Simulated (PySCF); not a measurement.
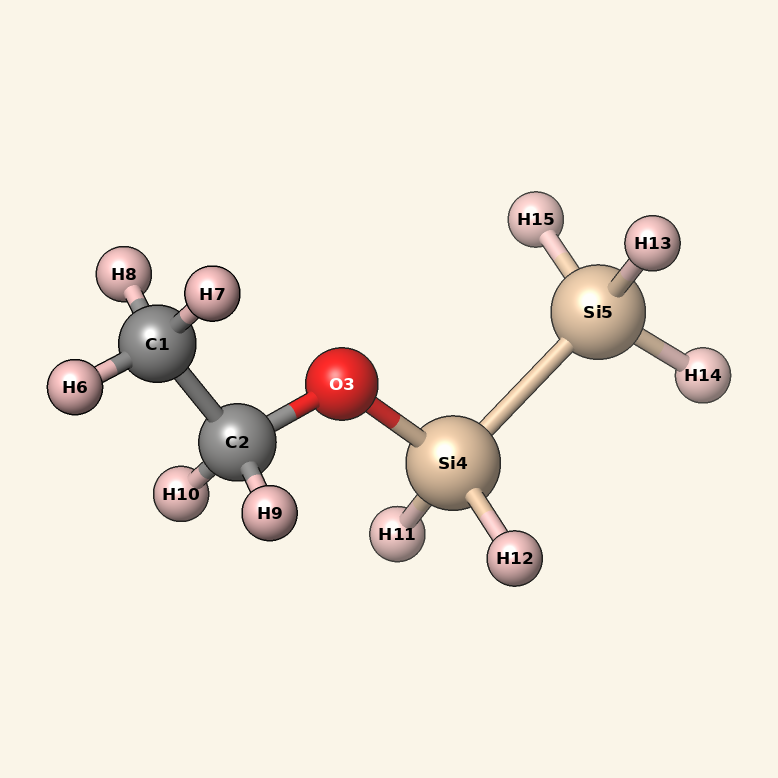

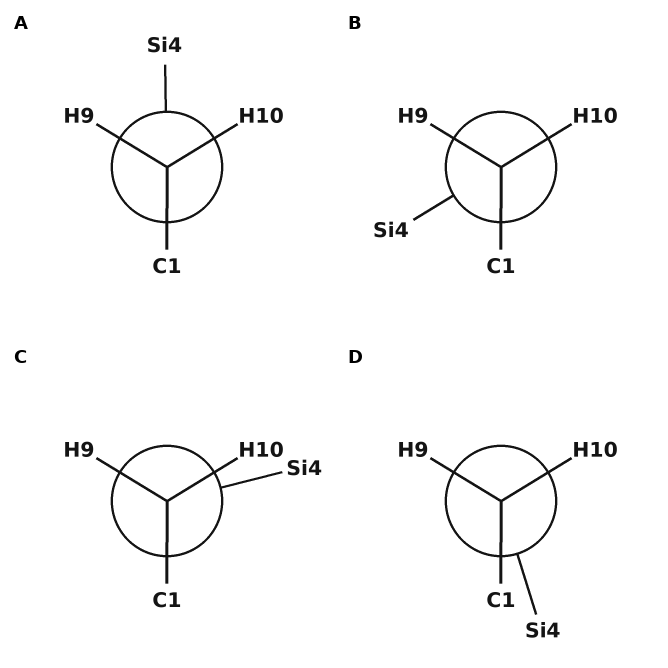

Distant atoms are faded towards the background colour. Bonds that would overlap in a projection are set slightly apart. The computed structure is the end point of a PBE0-D3(BJ)/def2-SVP optimisation. No frequency run is at hand to confirm it as a minimum.

Which Newman projection shows the view along C2–O3, with C2 in front?

A. The torsion angle C1–C2–O3–Si4 is 179°, antiperiplanar (anti).

Timing: the PBE0-D3(BJ)/def2-SVP geometry optimisation behind this (15 atoms in its input) took 37 s of wall time on one thread of Arm Neoverse V2, with a peak memory of 0.49 GiB. The host was shared with other jobs.
